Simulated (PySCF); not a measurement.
# C$_{4}$H$_{12}$N$_{2}$ (SMILES CNNC(C)C): what the fields show

```xyz
18

C     2.7427    0.1853   -0.2310
N     1.5218   -0.5156    0.1362
N     0.3947    0.1208   -0.5266
C    -0.8070    0.1935    0.2825
C    -1.4053   -1.1771    0.6255
C    -1.8242    1.0552   -0.4636
H     2.9024    0.0531   -1.3002
H     3.5704   -0.2689    0.3104
H     2.7107    1.2598   -0.0144
H     1.3791   -0.4121    1.1400
H     0.2092   -0.4427   -1.3566
H    -0.5286    0.7048    1.2149
H    -0.6584   -1.8094    1.1010
H    -1.7463   -1.6718   -0.2821
H    -2.2513   -1.0654    1.2990
H    -2.1282    0.5646   -1.3855
H    -2.7050    1.2153    0.1523
H    -1.3855    2.0171   -0.7136
```

Geometry: GFN2-xTB.

Computed with PySCF 2.14.0, PBE0/pcSseg-1, SCF density, gas phase, non-relativistic.

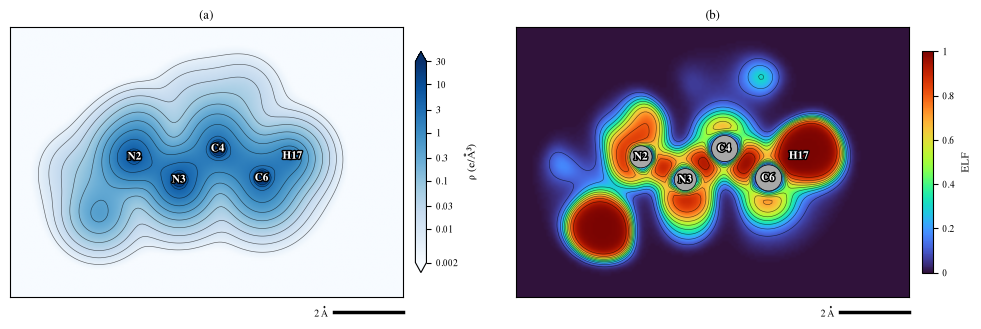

Figure 1. (a) electron density; (b) ELF on the plane of atoms N3, C4 and C6. Grey discs cover the atomic cores in the ELF map.

What do the fields say about this system?

- Atoms in the plane: N, C and H.
- C–N (1.45 Å): ρ at the midpoint is about 2 e/Å³; the ELF peaks at about 0.95 between the atoms, as expected for a shared electron pair.
- N–N (1.45 Å): the density is about 2 e/Å³ at the midpoint; the ELF peaks at about 0.90 between the atoms; a shared electron pair.
- C–C (1.53 Å): the density is about 1.6 e/Å³ at the midpoint; the ELF peaks at about 0.95 between the atoms; localised, covalent bonding.
- C–H (1.09 Å): the density is about 2 e/Å³ at the midpoint; the ELF climbs to about 1 towards the hydrogen, as it does in any bond to H: a covalent bond by its length.

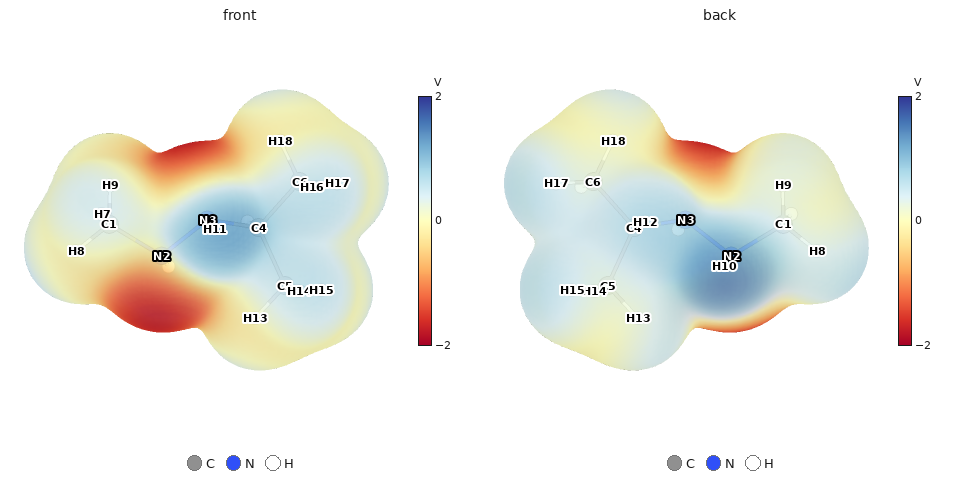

Figure 2. The molecular electrostatic potential painted on the density surface at 0.002 e/bohr³, seen from the front and from behind; red is negative and blue positive.

Which sites attract a positive test charge, and which a negative one?

A positive charge is drawn to the negative regions and a negative charge to the positive ones. The most negative region (about −1.7 V) lies over N2, the most positive (about +1.4 V) over H10. N2 is a likely acceptor of a hydrogen bond.

What dipole moment does the calculation give?

Its dipole moment is 0.83 D.

Cost: the PBE0/pcSseg-1 NMR shielding run behind this (18 atoms in its input) took 72 s on one thread (processor not recorded).
